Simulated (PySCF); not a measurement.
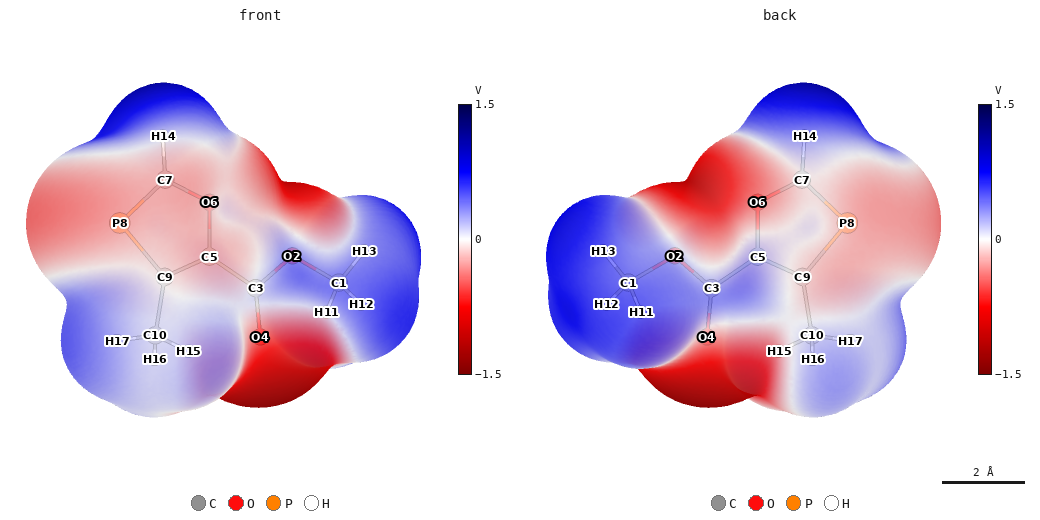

Figure 1: C$_{6}$H$_{7}$O$_{3}$P. The molecular electrostatic potential painted on the density surface at 0.001 e/bohr³, seen from the front and from behind; red is negative and blue positive.

Geometry: GFN2-xTB.

The calculation used PBE0/pcSseg-1, SCF density, gas phase, non-relativistic (PySCF 2.14.0).

```yaml
atoms:
  - { symbol: C, position_ang: [3.1427, -0.0643, -0.0170] }
  - { symbol: O, position_ang: [1.8679, 0.5531, 0.0603] }
  - { symbol: C, position_ang: [0.8150, -0.2703, -0.0370] }
  - { symbol: O, position_ang: [0.9061, -1.4659, -0.1835] }
  - { symbol: C, position_ang: [-0.4537, 0.4605, 0.0574] }
  - { symbol: O, position_ang: [-0.4087, 1.7944, 0.2180] }
  - { symbol: C, position_ang: [-1.6294, 2.3132, 0.2828] }
  - { symbol: P, position_ang: [-2.9345, 1.2096, 0.1528] }
  - { symbol: C, position_ang: [-1.7205, -0.0745, -0.0041] }
  - { symbol: C, position_ang: [-2.0297, -1.5195, -0.1777] }
  - { symbol: H, position_ang: [3.2600, -0.5761, -0.9745] }
  - { symbol: H, position_ang: [3.2599, -0.7949, 0.7861] }
  - { symbol: H, position_ang: [3.8718, 0.7353, 0.0827] }
  - { symbol: H, position_ang: [-1.6670, 3.3819, 0.4109] }
  - { symbol: H, position_ang: [-1.5902, -2.0995, 0.6323] }
  - { symbol: H, position_ang: [-1.5918, -1.8906, -1.1030] }
  - { symbol: H, position_ang: [-3.1051, -1.6804, -0.1961] }
```

Q: Where is the surface potential most negative and most positive?

A: The most negative region (about −1.3 V) lies over O4, the most positive (about +1.1 V) over H14. O4 is a likely acceptor of a hydrogen bond.

Q: What dipole moment does the calculation give?

A: Its dipole moment is 1.41 D.

Timing: the PBE0/pcSseg-1 NMR shielding run behind this (17 atoms in its input) took 38 s on one thread of Arm Neoverse V2, with a peak memory of 0.94 GiB. The host was shared with other jobs.
